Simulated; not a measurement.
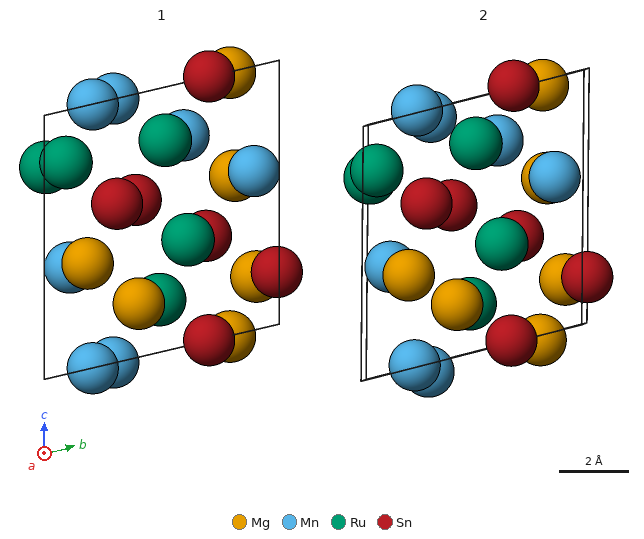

Two geometries of a crystal of MgMnSnRu (a generated structure, set up in P1) (coarse preliminary run), drawn at one scale. One is the start of a relaxation, the other its converged end. Style: spheres-only. Shown: the cell of the calculation, along the a axis.

These are results of an electronic-structure code, DFT PBE, scalar-relativistic, plane waves, PAW, not measurements. (plane-wave cutoff 420 eV; k-point mesh 2 × 2 × 2; occupations gaussian; smearing width 0.1 eV; mesh shifted by (0.5, 0.5, 0.5); collinear spin; cell and atoms relaxed; force threshold 0.04 eV/Å; at most 50 steps)

**Which of the two is the end point?**

Structure 2 is the relaxed one. Case: elements placed on the hcp lattice with unlike neighbours. The largest moves relative to the cell, 0.38 Å, are those of Mn and Sn atoms. By element the largest moves are Mn 0.38 Å, Sn 0.38 Å, Ru 0.27 Å, Mg 0.26 Å. The drawn cell changes as follows: a 7.117 → 6.992 Å (−1.8 %), b 7.117 → 6.705 Å (−5.8 %), c 7.986 → 7.706 Å (−3.5 %), α 76.1° → 74.8°, β 76.1° → 76.8°, γ 85.5° → 88.0°; the volume changes by −11.0 %. Among the contacts that change: Sn–Sn 2.983 → 3.540 Å, Mg–Mn 2.944 → 3.461 Å, Mn–Mn 3.028 → 2.634 Å, Mg–Ru 3.018 → 2.657 Å. The space group stays P1 (No. 1). After 5 accepted moves (6 points after the start) the energy has fallen by 3.283 eV per cell of the calculation. The largest force component goes from 1.7 to 0.038 eV/Å. The pressure goes from −9.14 to 0.03 GPa. At 1 point the geometry stayed and the basis and grid were re-selected for the new cell (energy shift of 13.1 meV per cell of the calculation at most each time).

Limits of the set-up: the k-point mesh is coarse for a cell with partly filled bands.

Time and hardware: the PBE cell relaxation behind this (20 atoms in its input) took 2.2 min on 4 threads of Intel Xeon 6975P-C (Granite Rapids), with a peak memory of 1.8 GiB. The command was `dft run input.yaml --threads 4 --pin off --max-ram 9216MiB --backend cpu --events-out ev --progress --plain --runs-dir out`. The host was shared with other jobs. The program was a development build.
